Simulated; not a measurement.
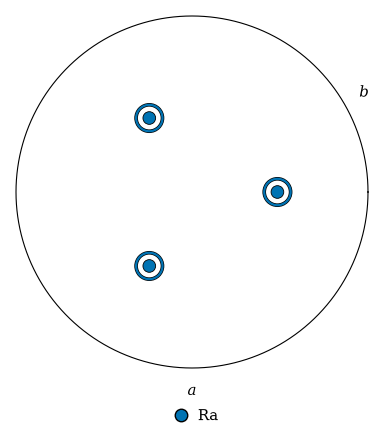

Crystal: RaS, coordinates from a relaxation at fixed volume with DFT PBE, scalar-relativistic, plane waves, PAW; the starting structure was generated, so it need not be a known form of this composition. Directions from one sulfur atom at (2/3, 1/3, 1/2) to its bonded neighbours, in stereographic projection down c (filled: above the plane of the page or in it, open: below). All values are computed from the atomic coordinates in the standard setting (tolerance 0.002 Å).

Neighbours are counted up to 3.98 Å for Ra.

```cif
data_structure
_symmetry_space_group_name_H-M 'P 1'
_symmetry_Int_Tables_number 1
_cell_length_a 4.4904
_cell_length_b 4.4904
_cell_length_c 4.0838
_cell_angle_alpha 90.000
_cell_angle_beta 90.000
_cell_angle_gamma 120.000
_cell_volume 71.31
loop_
_atom_site_label
_atom_site_type_symbol
_atom_site_fract_x
_atom_site_fract_y
_atom_site_fract_z
_atom_site_occupancy
Ra1 Ra 0.00000 0.00000 0.00000 1
S1 S 0.66667 0.33333 0.50000 1
```

How many neighbours are there, and at what angles?

Answer. 6: 6 Ra at 3.30 Å. Angles between bonds: 76° (3×), 86° (6×), 134° (6×).

What is the site's symmetry in the crystal?

Answer. Point group -6m2 (D3h), order 12: one −6 axis, three twofold axes, four mirror planes. In P-6m2 (No. 187) this is Wyckoff position 1f.

Run time: the PBE fixed-volume relaxation behind this (2 atoms in its input) took 13 s of wall time on 2 threads (processor not recorded). The program was a development build.
